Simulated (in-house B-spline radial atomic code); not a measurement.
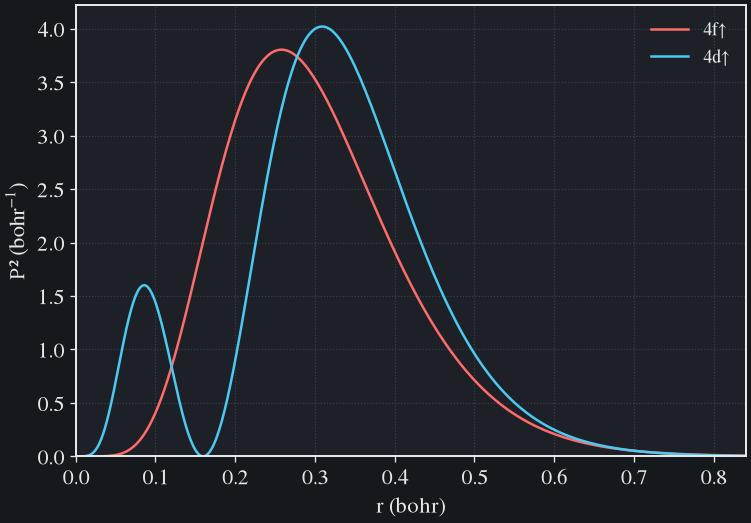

System: the Np⁴²⁺ ion, configuration [Kr] 4d10 4f5 (high spin). All numbers are computed, not measured: scalar-relativistic (spin-free one-electron X2C) PBE, spin-polarised, spherical fractional occupations, Fermi nucleus, basis-set limit (an in-house B-spline radial code). Radial functions and radii carry no picture-change correction.

The plot shows the radial probability densities P² of 4d up and 4f up.

Read the plot.

Answer. 4f up: outer maximum at 0.258 bohr, ⟨r⟩ = 0.303 bohr, 0 nodes, eigenvalue −1962 eV; 4d up: outer maximum at 0.309 bohr, ⟨r⟩ = 0.323 bohr, 1 node, eigenvalue −2304 eV.

Cost: the run behind this took 0.29 s of wall time on one thread (processor not recorded).
